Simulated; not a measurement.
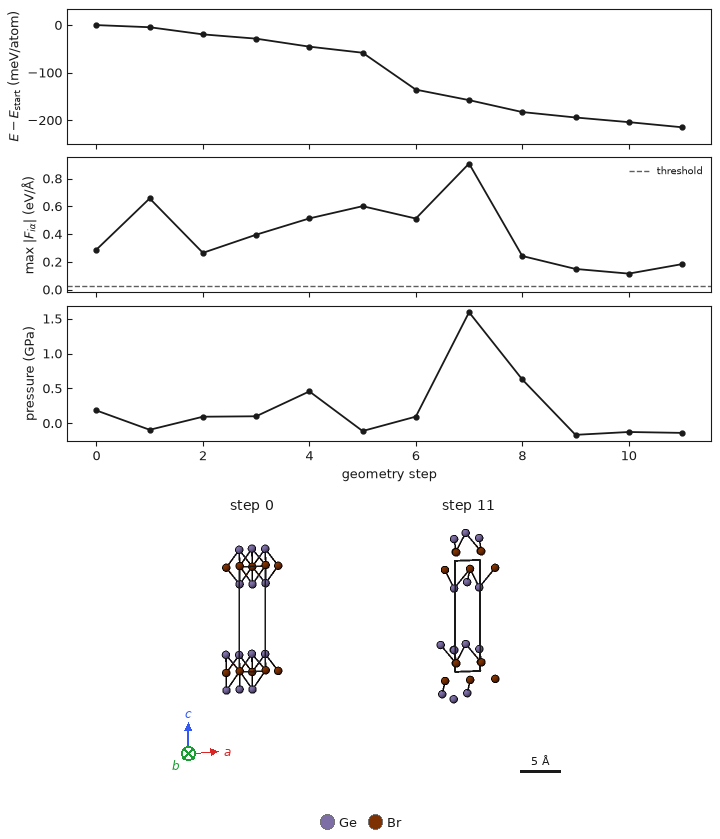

First and last geometry of a relaxation of solid Ge₂Br (a generated structure, set up in P1) (coarse preliminary run), with the history of the run. The picture is a ball-and-stick view of the cell of the calculation, seen along the b axis.

These are results of DFT PBE, scalar-relativistic, plane waves, PAW, not measurements. Settings: plane-wave cutoff 420 eV; k-point mesh 6 × 4 × 2; occupations gaussian; smearing width 0.2 eV; no spin polarisation; cell and atoms relaxed; force threshold 0.025 eV/Å; at most 60 steps.

> Read the history and describe the run.

The run was cut off at its time limit before the relaxation converged, so the last structure is only a point on the way. The atom that moves furthest relative to the cell is a Ge atom (1.31 Å along [−1 2 −2]). Largest moves by element: Ge 1.31 Å, Br 1.10 Å. The drawn cell changes as follows: a 3.288 → 3.174 Å (−3.5 %), b 5.722 → 6.144 Å (+7.4 %), c 13.296 → 14.034 Å (+5.5 %), α 90.2° → 89.5°, γ 88.5° → 89.8°; the volume changes by +9.4 %. Some distances before and after: Br–Ge 3.019 → 5.383 Å, Br–Ge 2.987 → 5.338 Å, Br–Ge 2.895 → 4.443 Å, Br–Ge 3.083 → 4.446 Å. Near contacts open: Br–Ge (2.89 → 4.44 Å). Bond angles that change, for instance: Ge–Br–Ge 71.1° → 60.7°, Ge–Br–Ge 69.9° → 63.0°, Ge–Br–Ge 69.2° → 62.6°. The space group stays P1 (No. 1). After 11 geometry steps the energy has fallen by 215 meV per atom. The largest force component goes from 0.29 to 0.18 eV/Å. The pressure goes from 0.18 to −0.14 GPa. The run took 4.7 min on 1 thread of Arm Neoverse V2 (shared host), peak memory 0.52 GiB.
